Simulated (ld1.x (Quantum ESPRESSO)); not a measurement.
# An RRKJ potential for Er, from input to tests

Task: generate the file, and judge it by its errors in other configurations, its logarithmic derivatives, its ghosts and its cutoff.

The numbers are computed with ld1.x (Quantum ESPRESSO) 7.5 (PBE, scalar-relativistic, spin-unpolarised reference atom).

## (1) The design

The settings as typed:

| Quantity | Value |
| --- | --- |
| element | erbium (Er, Z = 68) |
| type | norm-conserving RRKJ (Kleinman–Bylander form) |
| frozen core | [Kr] 4d10 |
| valence charge | 22 |
| reference configuration | 4f12 5s2 5p6 5d1 6s1 6p0 |
| partial waves | 5s (bound): rc 1.90 bohr; 5p (bound): rc 2.30 bohr; 4f (bound): rc 0.90 bohr; 5d (bound): rc 3.60 bohr |
| occupied shells without a wave | 6s |
| local potential | the d channel |
| core correction | not asked for |

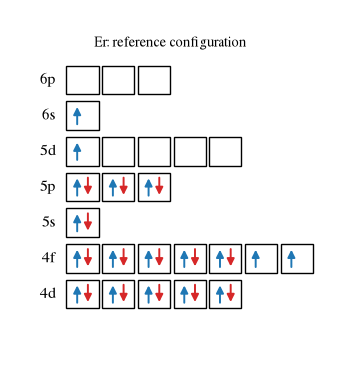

The outer shells as boxes. The arrows follow Hund's rule for the drawing; the calculation itself is spin-unpolarised.

## (2) Generation

Input file Er.in:

```
 &input
   title='Er', zed=68., rel=1, dft='PBE', iswitch=3,
   config='[Xe] 4f12 5d1 6s1 6p0',
   nld=4, rlderiv=3.90, eminld=-6.0, emaxld=5.0, deld=0.02
 /
 &inputp
   pseudotype=2, tm=.false., rho0=0.01, lloc=2,
   nlcc=.false.,
   file_pseudopw='Er.UPF', file_wfcaegen='ae.wfc', file_wfcncgen='nc.wfc', file_beta='beta', file_chi='chi'
 /
4
5S  1  0   2.00   0.00  1.90  1.90  0.0
5P  2  1   6.00   0.00  2.30  2.30  0.0
4F  4  3  12.00   0.00  0.90  0.90  0.0
5D  3  2   1.00   0.00  3.60  3.60  0.0
 &test
   configts(1)='4f12 5s2 5p6 5d1 6s1 6p0'
 /
```

Launch:

```sh
$ ld1.x < Er.in > Er.out
```

The output, Er.out (without the banner and most projector matrices):

```text
     Program LD1 v.7.5
     --------------------------- All-electron run ----------------------------

     Er
     scalar relativistic calculation

     atomic number is 68.00
     dft =PBE   lsd =0 sic =0 latt =0  beta=0.20 tr2=1.0E-14
     Exchange-correlation= PBE
                           (   1   4   3   4   0   0   0)
     mesh =1267 r(mesh) = 100.03222 a.u. xmin = -7.00 dx = 0.01250
     1 Ry =  13.60569312 eV, c = 137.03599908

     n l     nl                  e(Ry)          e(Ha)          e(eV)
     1 0     1S 1( 2.00)     -4217.1107     -2108.5553    -57376.7136
     2 0     2S 1( 2.00)      -708.4237      -354.2119     -9638.5956
     2 1     2P 1( 6.00)      -626.5100      -313.2550     -8524.1030
     3 0     3S 1( 2.00)      -158.7068       -79.3534     -2159.3158
     3 1     3P 1( 6.00)      -133.7940       -66.8970     -1820.3602
     4 0     4S 1( 2.00)       -31.2794       -15.6397      -425.5774
     4 1     4P 1( 6.00)       -23.0877       -11.5438      -314.1235
     3 2     3D 1(10.00)      -102.6342       -51.3171     -1396.4090
     5 0     5S 1( 2.00)        -3.7718        -1.8859       -51.3185
     5 1     5P 1( 6.00)        -1.9036        -0.9518       -25.8993
     4 2     4D 1(10.00)       -12.1202        -6.0601      -164.9034
     4 3     4F 1(12.00)        -0.1962        -0.0981        -2.6693
     5 2     5D 1( 1.00)        -0.0585        -0.0292        -0.7957
     6 0     6S 1( 1.00)        -0.2766        -0.1383        -3.7635
     6 1     6P 1( 0.00)        -0.0883        -0.0441        -1.2008

     final scf error:  8.8E-15 reached in  38 iterations

     Etot =  -26172.529179 Ry,  -13086.264589 Ha, -356095.400255 eV

     Ekin =   28379.300926 Ry,   14189.650463 Ha,  386120.059444 eV
     Encl =  -64239.314910 Ry,  -32119.657455 Ha, -874020.405098 eV
     Eh   =   10242.790194 Ry,    5121.395097 Ha,  139360.260105 eV
     Exc  =    -555.305389 Ry,    -277.652694 Ha,   -7555.314706 eV

     normalization and overlap integrals

     s(1S/1S) =  1.000000  <r> =   0.0204  <r2> =    0.0006  r(max) =   0.0128
     s(2S/2S) =  1.000000  <r> =   0.0865  <r2> =    0.0088  r(max) =   0.0728
     s(2P/2P) =  1.000000  <r> =   0.0767  <r2> =    0.0072  r(max) =   0.0596
     s(3S/3S) =  1.000000  <r> =   0.2253  <r2> =    0.0580  r(max) =   0.2081
     s(3P/3P) =  1.000000  <r> =   0.2245  <r2> =    0.0584  r(max) =   0.2030
     s(4S/4S) =  1.000000  <r> =   0.5081  <r2> =    0.2914  r(max) =   0.4750
     s(4P/4P) =  1.000000  <r> =   0.5390  <r2> =    0.3306  r(max) =   0.4931
     s(3D/3D) =  1.000000  <r> =   0.2038  <r2> =    0.0487  r(max) =   0.1662
     s(5S/5S) =  1.000000  <r> =   1.2544  <r2> =    1.7746  r(max) =   1.1113
     s(5P/5P) =  1.000000  <r> =   1.5014  <r2> =    2.5771  r(max) =   1.2751
     s(4D/4D) =  1.000000  <r> =   0.5836  <r2> =    0.3956  r(max) =   0.5120
     s(4F/4F) =  1.000001  <r> =   0.8359  <r2> =    0.9927  r(max) =   0.5120
     s(5D/5D) =  1.000000  <r> =   4.0952  <r2> =   22.7750  r(max) =   2.1825
     s(6S/6S) =  1.000000  <r> =   4.0941  <r2> =   19.2166  r(max) =   3.3804
     s(6P/6P) =  1.000000  <r> =   6.1822  <r2> =   44.5962  r(max) =   4.9184

     ------------------------ End of All-electron run ------------------------

     --------------------- Generating NC pseudopotential ---------------------

      Generating local pot.: lloc=2, matching radius rcloc =   3.6000

      Wfc   5S  rcut= 1.879  Estimated cut-off energy=       15.28 Ry
      Using 4 Bessel functions for this wfc, rho(0) = 0.010
      This function has    0 nodes for 0 < r <    1.879

      Wfc   5P  rcut= 2.294  Estimated cut-off energy=       34.83 Ry
      This function has    0 nodes for 0 < r <    2.294

      Wfc   4F  rcut= 0.910  Estimated cut-off energy=      356.79 Ry
      This function has    0 nodes for 0 < r <    0.910

     ------------------- End of pseudopotential generation -------------------

     [... the all-electron block is printed once more ...]


     Computing logarithmic derivative in   3.90306
     Message from routine compute phi:
     negative determinant

      ld=  -0.161978 f2ae  0.080196 faenor  0.554755

       Warning: n=4, l=3 expected 0 nodes, found 1
       Setting wfc to zero for this iteration
       (This warning will only be printed once per wavefunction)

       Warning: n=1, l=0 expected 0 nodes, found 1
       Setting wfc to zero for this iteration
       (This warning will only be printed once per wavefunction)

     Computing logarithmic derivative in   3.90306
     Computing the partial wave expansion
     R is outside the sphere for l=    0 j= 0.00
     R is outside the sphere for l=    1 j= 0.00
       no projector for channel:   2
     R is outside the sphere for l=    3 j= 0.00

     ---------------------- Testing the pseudopotential ----------------------

     Er
     scalar relativistic calculation

     atomic number is 68.00   valence charge is 22.00
     dft =PBE   lsd =0 sic =0 latt =0  beta=0.20 tr2=1.0E-14
     mesh =1267 r(mesh) = 100.03222 xmin = -7.00 dx = 0.01250

     n l     nl             e AE (Ry)        e PS (Ry)    De AE-PS (Ry)
     4 3     4F   1(12.00)       -0.19619       -0.19718        0.00099
     1 0     5S   1( 2.00)       -3.77184       -3.77260        0.00076
     2 1     5P   1( 6.00)       -1.90356       -1.90422        0.00066
     3 2     5D   1( 1.00)       -0.05848       -0.05868        0.00020
     2 0     6S   1( 1.00)       -0.27661       -0.36465        0.08803  !
     3 1     6P   1( 0.00)       -0.08826       -0.08900        0.00074

     eps = 4.0E-15  iter = 20

     Etot =  -26172.529179 Ry,  -13086.264589 Ha, -356095.400255 eV
     Etotps =  -383.359892 Ry,    -191.679946 Ha,   -5215.877049 eV

     Ekin =     462.948502 Ry,     231.474251 Ha,    6298.735245 eV
     Encl =    -794.568867 Ry,    -397.284434 Ha,  -10810.660170 eV
     Ehrt =     372.794697 Ry,     186.397349 Ha,    5072.130246 eV
     Ecxc =     -36.984638 Ry,     -18.492319 Ha,    -503.201628 eV
     Epseu=    -387.549586 Ry,    -193.774793 Ha,   -5272.880741 eV

     ---------------------- End of pseudopotential test ----------------------
```

It took 6 s on 1 thread of Neoverse-V2, shared host. This counts the later configuration tests of the new file too.

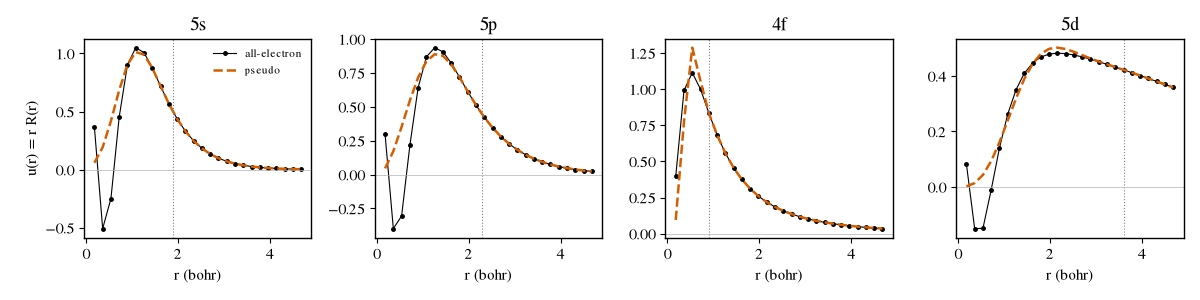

All-electron and pseudo partial waves (5s, 5p, 4f, 5d), with the matching radii dotted. The curves join 26 sampled radii, too few to resolve the innermost nodes.

[end of part 1 of 2]
